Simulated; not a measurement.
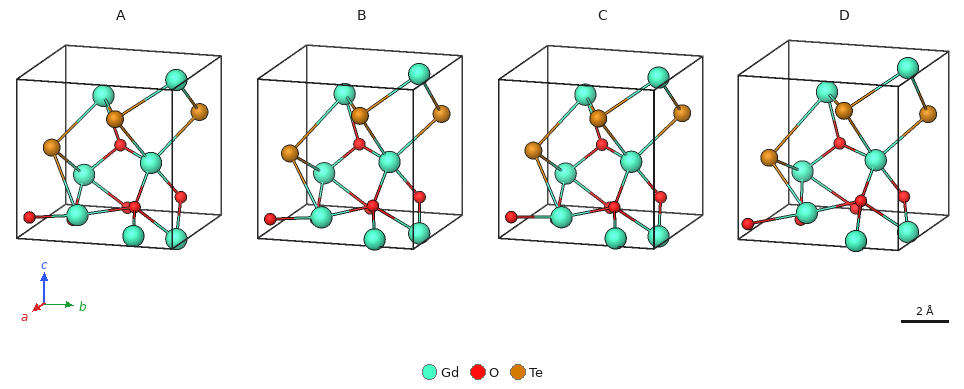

4 geometries from one relaxation of an amorphous cell of composition Gd₂TeO₂ (coarse preliminary run), in shuffled order. The picture is a ball-and-stick view of the cell of the calculation, seen slightly off an axis.

The calculation used an electronic-structure code, DFT PBE, scalar-relativistic, plane waves, PAW. Settings: plane-wave cutoff 420 eV; k-point mesh 1 × 1 × 1; occupations gaussian; smearing width 0.05 eV; collinear spin; cell relaxed at fixed shape; force threshold 0.05 eV/Å; at most 45 steps.

Put them in the order of the run, from the start to the converged end.

D, B, C, A. They are steps 0, 2, 3, 8, at +138 meV per atom, +30.4 meV per atom, +11.0 meV per atom relative to the last. The energy falls by 138 meV per atom in 7 accepted moves (8 points after the start). Largest force component: 1.2 eV/Å at the start, 0.041 eV/Å at the end. Pressure: −3.75 GPa at the start and −0.19 GPa at the end. At 1 point the geometry stayed and the basis and grid were re-selected for the new cell (energy shift of 1.5 meV per atom at most each time). A Te atom moves most relative to the cell: 0.55 Å roughly along [0 1 3]. Largest moves by element: Te 0.55 Å, Gd 0.52 Å, O 0.40 Å. The drawn cell changes as follows: a = b = c 7.162 → 6.946 Å (−3.0 %); the volume changes by −8.8 %. Among the contacts that change: Gd–Te 3.251 → 4.176 Å, Gd–Te 4.388 → 3.613 Å, Te–Te 4.146 → 3.520 Å, Gd–Te 3.921 → 3.341 Å. New bonds form, among them: Gd–Te (4.39 → 3.61 Å). Among the angles between lasting bonds that change: Gd–Te–Gd 135.1° → 110.8°, O–Gd–Te 103.6° → 125.2°, Te–Gd–Te 79.1° → 96.8°.

Limits of the set-up: the periodic images lie only 7.2 Å apart, so the values are limited by the cell's size.

Timing: the PBE cell relaxation behind this (15 atoms in its input) took 21 s on 8 threads of Arm Neoverse V1, with a peak memory of 0.69 GiB. Launch command: `dft run input.yaml --threads 8 --pin off --max-ram 14336MiB --backend cpu --events-out ev --progress --plain --runs-dir out`. The host was shared, and the program was a development build.
